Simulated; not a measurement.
# Sn(CF3)H3 (CH₃F₃Sn): geometry optimisation

Aim: relax Sn(CF3)H3 (CH₃F₃Sn) at this level.

Method: RKS PBE-D4/def2-SVPD; program: unnamed code.

**1. Starting geometry**

8 atoms, charge 0, spin multiplicity 1.

Atoms are counted from 1 here; the program's logs count them from 0.

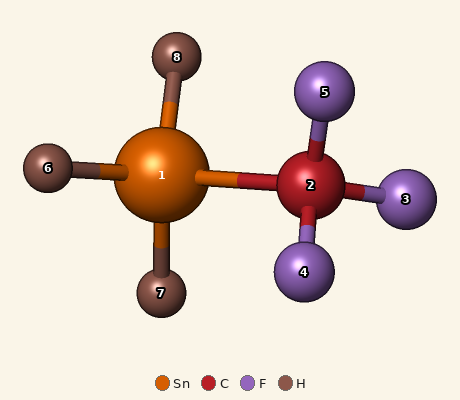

As it starts; tin orange, carbon red, fluorine purple, hydrogen brown; atoms are numbered from 1 in the order of the file.

As a file:

```
atom     x (Å)     y (Å)     z (Å)
 Sn1  -0.00250   0.00353  -1.12396
  C2   0.00240  -0.00351   1.11063
  F3  -1.25492   0.12127   1.62566
  F4   0.74236   1.02165   1.62367
  F5   0.52348  -1.15823   1.61739
  H6   1.64161  -0.02903  -1.62169
  H7  -0.79665   1.44699  -1.61143
  H8  -0.85578  -1.40269  -1.62028
```

**2. Relaxation**

File input.yaml:

```yaml
crystal:
  periodic: [false, false, false]
  atoms:
    - { symbol: Sn, position_ang: [-0.002496, 0.003532, -1.123961] }
    - { symbol: C, position_ang: [0.002403, -0.003511, 1.11063] }
    - { symbol: F, position_ang: [-1.254924, 0.121268, 1.625663] }
    - { symbol: F, position_ang: [0.742364, 1.021648, 1.62367] }
    - { symbol: F, position_ang: [0.523476, -1.158226, 1.617392] }
    - { symbol: H, position_ang: [1.641614, -0.02903, -1.621689] }
    - { symbol: H, position_ang: [-0.796653, 1.446994, -1.611427] }
    - { symbol: H, position_ang: [-0.855784, -1.402686, -1.620278] }
basis:
  gaussian: { orbitals: def2-SVPD }
hamiltonian:
  xc: pbe
  dispersion: d4
output:
  forces: true
relax:
  f_tol: 0.003
  max_steps: 120
```

On the command line:

```console
$ dft run input.yaml --threads 1 --pin off --max-ram 2560MiB --backend cpu --events-out ev --progress --plain --runs-dir out
```

What it wrote:

```text
Warning: RAYON_NUM_THREADS=1 ignored (pool sized by the plan → 1); use --threads N
The last accepted step is kept in <dir> (removed where the run ends without a failure and the disk answers)
Engine: dft, aarch64-unknown-linux-gnu
Functional definition: PBE
  parameter kappa = 0.804
  parameter beta = 0.06672455060314922
  exchange = pbe_x(kappa = kappa, mu = beta*pi^2/3)
  correlation = pbe_c(beta = beta)
1269 factors; their error is unknown
mean field evaluation 1: about -15049.1151 eV, gradient 3.9e1 eV
mean field evaluation 2: about -15044.5125 eV, gradient 6.9e1 eV
mean field evaluation 4: about -15051.5708 eV, gradient 2.6e0 eV
mean field evaluation 8: about -15051.5871 eV, gradient 2.0e-2 eV
mean field evaluation 16: about -15051.5389 eV, gradient 6.4e-5 eV
mean field -15051.53890614 eV, -553.1338525011 hartree, gradient 6.4e-5 eV, S^2 0.000000; 0 other end points of the search recorded, 0 dependent functions left out
the calculation of the forces begins
reference -15051.53895435 eV, -553.1338542728 hartree; 29, 29 occupied and 116, 116 virtual orbitals, 1269 factors
relax step   1: F+E_penalty+E_count = -15051.68669138 eV  Δ(F+E_penalty+E_count) = +0.000e0 eV  max|allowed force component| = 1.021e-2 eV/Å  Δτ_max = 0.0000 Å  (25 SCF iters, accepted)
these checks for a lower state are left out or cut short: starts, cluster_reference, orbital_swaps, neighbouring_geometries, increment
1269 factors; their error is unknown
mean field -15051.53898184 eV, -553.1338552830 hartree, gradient 1.5e-5 eV, S^2 0.000000; 0 other end points of the search recorded, 0 dependent functions left out
the calculation of the forces begins
reference -15051.53903006 eV, -553.1338570550 hartree; 29, 29 occupied and 116, 116 virtual orbitals, 1269 factors
relax step   2: F+E_penalty+E_count = -15051.68672973 eV  Δ(F+E_penalty+E_count) = -3.836e-5 eV  max|allowed force component| = 3.395e-3 eV/Å  Δτ_max = 0.0029 Å  (30 SCF iters, accepted)
these checks for a lower state are left out or cut short: starts, cluster_reference, orbital_swaps, neighbouring_geometries, increment
1269 factors; their error is unknown
mean field -15051.53912152 eV, -553.1338604161 hartree, gradient 1.5e-5 eV, S^2 0.000000; 0 other end points of the search recorded, 0 dependent functions left out
the calculation of the forces begins
reference -15051.53916974 eV, -553.1338621883 hartree; 29, 29 occupied and 116, 116 virtual orbitals, 1269 factors
relax step   3: F+E_penalty+E_count = -15051.68688955 eV  Δ(F+E_penalty+E_count) = -1.598e-4 eV  max|allowed force component| = 3.598e-2 eV/Å  Δτ_max = 0.0178 Å  (28 SCF iters, accepted)
these checks for a lower state are left out or cut short: starts, cluster_reference, orbital_swaps, neighbouring_geometries, increment
1269 factors; their error is unknown
mean field evaluation 32: about -15051.5885 eV, gradient 4.8e-2 eV
mean field -15051.53928527 eV, -553.1338664341 hartree, gradient 1.5e-5 eV, S^2 0.000000; 0 other end points of the search recorded, 0 dependent functions left out
the calculation of the forces begins
reference -15051.53933353 eV, -553.1338682076 hartree; 29, 29 occupied and 116, 116 virtual orbitals, 1269 factors
relax step   4: F+E_penalty+E_count = -15051.68700303 eV  Δ(F+E_penalty+E_count) = -1.135e-4 eV  max|allowed force component| = 2.480e-2 eV/Å  Δτ_max = 0.0410 Å  (28 SCF iters, accepted)
these checks for a lower state are left out or cut short: starts, cluster_reference, orbital_swaps, neighbouring_geometries, increment
1269 factors; their error is unknown
mean field -15051.53902078 eV, -553.1338567141 hartree, gradient 1.4e-5 eV, S^2 0.000000; 0 other end points of the search recorded, 0 dependent functions left out
the calculation of the forces begins
reference -15051.53906901 eV, -553.1338584867 hartree; 29, 29 occupied and 116, 116 virtual orbitals, 1269 factors
relax step   5: F+E_penalty+E_count = -15051.68680131 eV  Δ(F+E_penalty+E_count) = +2.017e-4 eV  max|allowed force component| = 3.759e-2 eV/Å  Δτ_max = 0.0224 Å  (30 SCF iters, rejected (line search))
these checks for a lower state are left out or cut short: starts, cluster_reference, orbital_swaps, neighbouring_geometries, increment
1269 factors; their error is unknown
mean field -15051.53933452 eV, -553.1338682439 hartree, gradient 1.5e-5 eV, S^2 0.000000; 0 other end points of the search recorded, 0 dependent functions left out
the calculation of the forces begins
reference -15051.53938276 eV, -553.1338700167 hartree; 29, 29 occupied and 116, 116 virtual orbitals, 1269 factors
relax step   6: F+E_penalty+E_count = -15051.68709700 eV  Δ(F+E_penalty+E_count) = -9.397e-5 eV  max|allowed force component| = 3.021e-3 eV/Å  Δτ_max = 0.0056 Å  (31 SCF iters, accepted)
these checks for a lower state are left out or cut short: starts, cluster_reference, orbital_swaps, neighbouring_geometries, increment
1269 factors; their error is unknown
mean field -15051.53933847 eV, -553.1338683891 hartree, gradient 1.5e-5 eV, S^2 0.000000; 0 other end points of the search recorded, 0 dependent functions left out
the calculation of the forces begins
reference -15051.53938672 eV, -553.1338701620 hartree; 29, 29 occupied and 116, 116 virtual orbitals, 1269 factors
relax step   7: F+E_penalty+E_count = -15051.68710083 eV  Δ(F+E_penalty+E_count) = -3.826e-6 eV  max|allowed force component| = 1.563e-3 eV/Å  Δτ_max = 0.0065 Å  (29 SCF iters, accepted)
1269 factors; their error is unknown
mean field evaluation 64: about -15051.5716 eV, gradient 2.6e0 eV
mean field -15051.53933847 eV, -553.1338683891 hartree, gradient 1.5e-5 eV, S^2 0.000000; 1 other end points of the search recorded, 0 dependent functions left out
the calculation of the forces begins
reference -15051.53938672 eV, -553.1338701620 hartree; 29, 29 occupied and 116, 116 virtual orbitals, 1269 factors
Total energy: -15051.68714907 eV, -553.1393003284 hartree
Atom 0 at    -0.002662     0.003565    -1.124320 Å, force     0.001180    -0.000061    -0.000303 eV/Å
Atom 1 at     0.002691    -0.003483     1.111108 Å, force    -0.000111    -0.000074     0.000687 eV/Å
Atom 2 at    -1.259496     0.057904     1.625466 Å, force    -0.000245     0.000068     0.001246 eV/Å
Atom 3 at     0.689941     1.057408     1.624671 Å, force    -0.000594    -0.001549    -0.000829 eV/Å
Atom 4 at     0.580784    -1.130638     1.617947 Å, force    -0.000428     0.001563    -0.000717 eV/Å
Atom 5 at     1.639926    -0.077934    -1.622045 Å, force     0.000107     0.000094    -0.000543 eV/Å
Atom 6 at    -0.753755     1.470014    -1.612114 Å, force     0.000073    -0.000161     0.000213 eV/Å
Atom 7 at    -0.897429    -1.376846    -1.620712 Å, force     0.000018     0.000121     0.000246 eV/Å
Dipole moment:    -0.001258     0.001606    -0.499303 e Å
```

Wall time 45 s (1 thread of Arm Neoverse V1, shared host); peak memory 0.18 GiB.

Energy and force along the way:

```
step  energy from step 1 (eV)  largest force component (eV/Å)
   1                   0.0000                          0.0102
   2                   0.0000                          0.0034
   3                  -0.0002                          0.0360
   4                  -0.0003                          0.0248
   5                  -0.0001                          0.0376
   6                  -0.0004                          0.0030
   7                  -0.0004                          0.0016
```

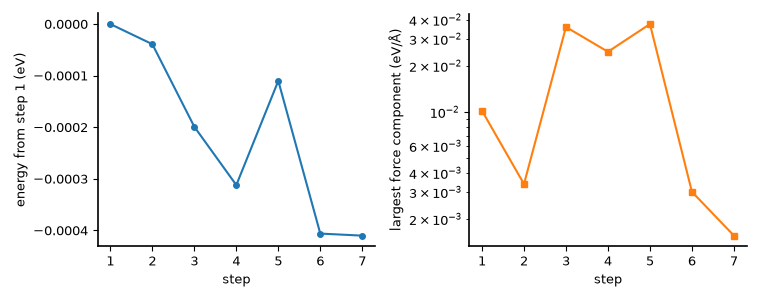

Energy and largest force along the relaxation.

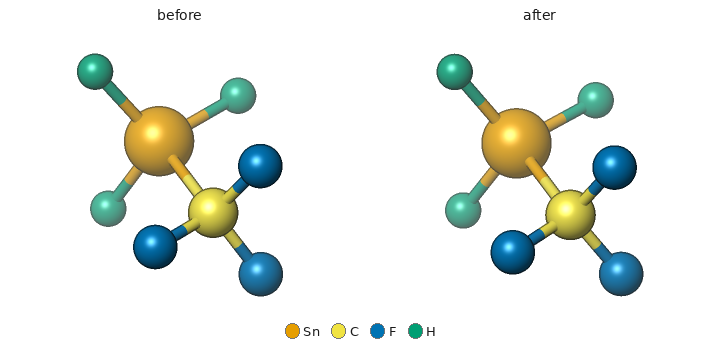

Before and after, at one scale.

Bonds that changed most:

```
  bond  before (Å)  after (Å)  change (Å)
Sn1–C2       2.235      2.235      +0.001
Sn1–H8       1.718      1.718      +0.000
Sn1–H7       1.718      1.718      +0.000
Sn1–H6       1.718      1.718      +0.000
 C2–F3       1.364      1.364      -0.000
 C2–F4       1.364      1.364      -0.000
 C2–F5       1.364      1.364      -0.000
```

**3. Summary of results**

| quantity | value |
| --- | --- |
| energy gained | 0.0004 eV |
| root mean square move | 0.049 Å |
| dipole moment | 2.40 D |

Bond lengths: Sn1–C2 2.235 Å, Sn1–H6 1.718 Å, Sn1–H7 1.718 Å, Sn1–H8 1.718 Å, C2–F3 1.364 Å, C2–F4 1.364 Å, C2–F5 1.364 Å. Angles: C2–Sn1–H6 106.7°, C2–Sn1–H7 106.7°, C2–Sn1–H8 106.7°, H6–Sn1–H7 112.1°, H6–Sn1–H8 112.1°, H7–Sn1–H8 112.1°, Sn1–C2–F3 112.0°, Sn1–C2–F4 112.0°, Sn1–C2–F5 112.0°, F3–C2–F4 106.8°, F3–C2–F5 106.8°, F4–C2–F5 106.8°. No frequencies were computed here.
